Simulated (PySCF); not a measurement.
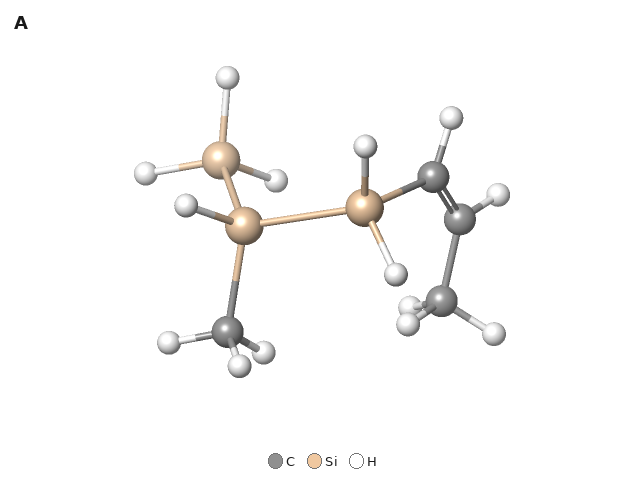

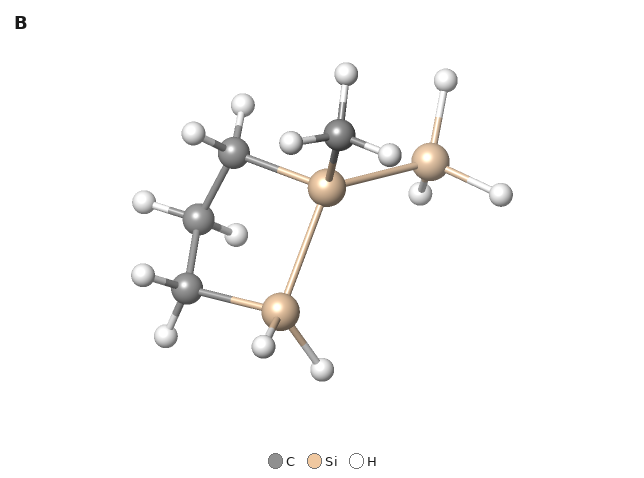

2 stationary structures of one formula. Geometries: GFN2-xTB. Electronic energies: PBE0/pcSseg-1 (PySCF 2.14.0), without zero-point energy. No frequency run is at hand to confirm each as a minimum. Each is one conformer, not always the lowest.

Are they conformers, stereoisomers or constitutional isomers?

They are constitutional isomers of C4H14Si3: A `C/C=C\[SiH2][Si@H](C)[SiH3]`, B `C[Si@]1([SiH3])CCC[SiH2]1`.

Which is lowest in energy, and by how much?

B is lowest; A lies 22.7 kcal/mol above it.

The geometry is semi-empirical. Around Si such bond lengths and angles can be off by a tenth of an ångström or more and by several degrees, and values that hang on the shape move with them.

Run times: of two timed runs behind this (PBE0/pcSseg-1 NMR shielding; inputs of 21 atoms), the shorter took 71 s of wall time and the longer 92 s, on one thread of Arm Neoverse N1. The hosts were shared with other jobs, which can slow a run.
